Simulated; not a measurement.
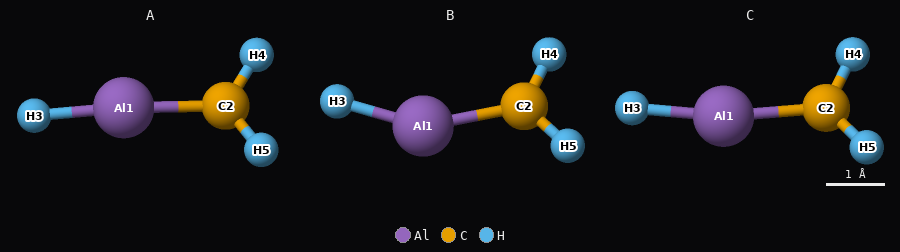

3 geometries from one relaxation of CH$_{3}$Al, in shuffled order. Style: ball-and-stick. Shown at a tilt.

It is one of the separated products of a reaction.

The calculation used RKS PBE0-D4/def2-TZVP. (force threshold 0.005 eV/Å; at most 200 steps)

### Order the frames from highest to lowest energy.

B, C, A. They are steps 0, 1, 7, at +0.242 eV, +0.056 eV relative to the last. After 6 accepted moves (7 points after the start) the energy has fallen by 0.242 eV. The largest force component goes from 1 to 0.0022 eV/Å. The line search rejected the trial step at point 2 of the run. The largest move after the best rigid fit is that of Al1, 0.33 Å. Largest moves by element: Al 0.33 Å, H 0.26 Å, C 0.07 Å. Some distances before and after: Al1–C2 1.801 → 1.782 Å, Al1–H3 1.587 → 1.573 Å. Among the angles between lasting bonds that change: C2–Al1–H3 149.4° → 170.4°, Al1–C2–H4 125.4° → 122.1°, H4–C2–H5 112.0° → 114.2°.

The PBE0-D4/def2-TZVP relaxation behind this (5 atoms in its input) took 9.6 s of wall time on 4 threads of Intel Xeon at 2.5 GHz. Command: `dft run in.yaml --threads 4 --pin off --events-out ev --progress --plain --max-ram 9574MiB`. The host was shared with other jobs. The program was a development build.
